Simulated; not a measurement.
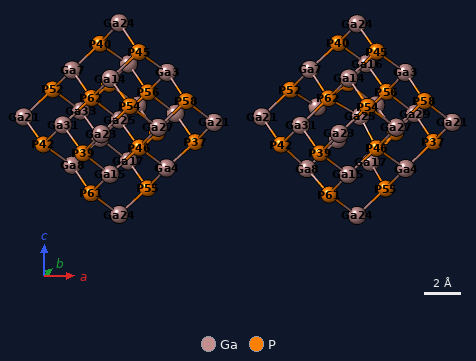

Two geometries of a defect cell of composition Ga₃₃P₃₁ (cell charge +3), drawn at one scale. One is the start of a relaxation, the other its converged end. Style: ball-and-stick. Shown: the atoms within 5.8 Å of the atom that moves most (axes of the cell of the calculation (origin shifted)), slightly off an axis.

Level of theory: DFT, PBEsol, PAW, plane waves. Set-up: plane-wave cutoff 420 eV; k-point mesh 1 × 1 × 1; mesh shifted by (0.25, 0.25, 0.25); collinear spin; atoms relaxed in a fixed cell; force threshold 0.03 eV/Å; at most 80 steps.

> Which geometry has the lower energy?

The right one is the relaxed one. The energy falls by 1.234 eV per cell of the calculation in 5 geometry steps. The largest force component goes from 1.2 to 0.016 eV/Å. The atom that moves furthest is a Ga atom (0.31 Å along [2 −1 2]). By element the largest moves are Ga 0.31 Å, P 0.08 Å. The cell doesn't change. Some distances before and after: Ga–Ga 2.337 → 2.667 Å, Ga–Ga 2.379 → 2.680 Å, Ga–Ga 2.354 → 2.543 Å, Ga–P 2.396 → 2.294 Å. Among the angles between lasting bonds that change: P–Ga–P 107.6° → 116.6°, Ga–P–Ga 110.4° → 101.4°, Ga–P–Ga 109.4° → 100.6°.

Limits of the set-up: the cell is charged, on a uniform background, and energies carry no finite-size correction.

Run time: the run behind this (64 atoms in its input, 3 SCF iterations) took 12 s on one NVIDIA GB300 GPU, with 8 threads of Arm Neoverse V2. The command was `dft run in.yaml --threads 8 --pin off --max-ram 118750MiB --runs-dir r --events-out ev --progress --plain --backend cuda --devices 0,`. The host was shared, so the time is rough. The program was a development build.
